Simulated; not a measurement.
# Structure: 1T-HgBr₂ monolayer

1T-HgBr₂ monolayer; a = 4.062 Å in the plane. This is the relaxed structure, by PBE with D3(BJ) dispersion.

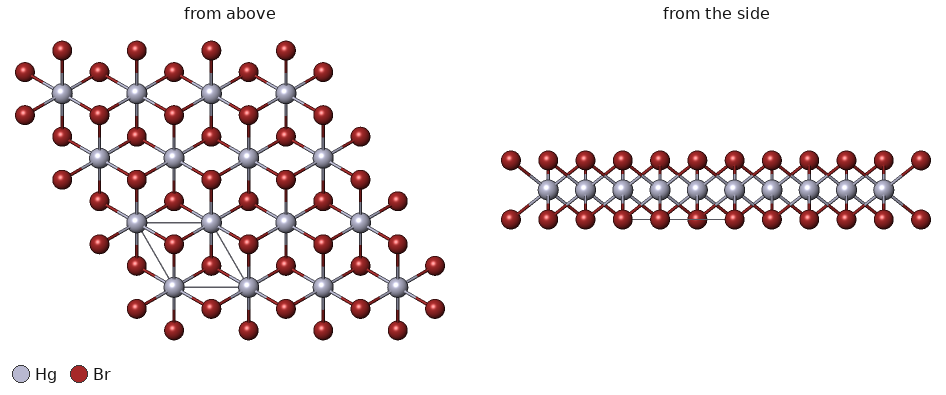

From bottom to top the planes hold Br, Hg, Br, and the layer measures 3.22 Å from the lowest to the highest nuclei. Each Hg has six Br neighbours, 2.84 Å away, at the corners of an octahedron. Seen from above, the upper and lower neighbours of Hg show at different places, turned by about 60°, which tells the octahedron from a prism.

Run time: 45 s on 2 threads of Arm Neoverse V2, shared host (cell relaxation, PBE-D3(BJ), HgBr2, 3 atoms, k-mesh 12×12×1, cutoff 420 eV).
